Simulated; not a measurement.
# How the atoms sit in LuP

LuP (space group F4̄3m, No. 216), with a = 6.027 Å. Cell and atoms were relaxed with LDA.

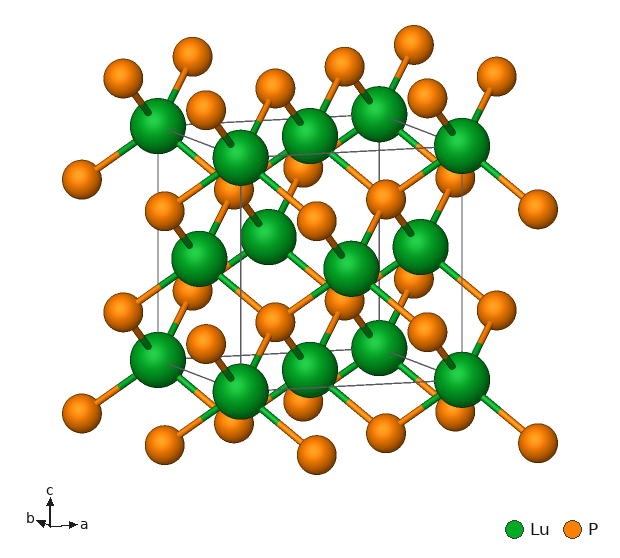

The frame is the conventional cell. Atoms beyond the cell are drawn where they complete the neighbours of those inside.

**How many P atoms surround each Lu, and how are they arranged?** Four P, at the corners of a regular tetrahedron, 2.61 Å away.

**And seen from P: to which atoms is it bound?** To four Lu.

**Which formula do these two numbers give?** Each Lu has 4 bonds to P and each P has 4 to Lu, so there is 4/4 = 1 P for each Lu: LuP.

The structure was constructed for the calculation and doesn't come from an experiment.

Measured cost: 4.7 s on 2 threads of Arm Neoverse V1, shared host (cell relaxation, LDA, LuP, 2 atoms, k-mesh 8×8×8, cutoff 420 eV).
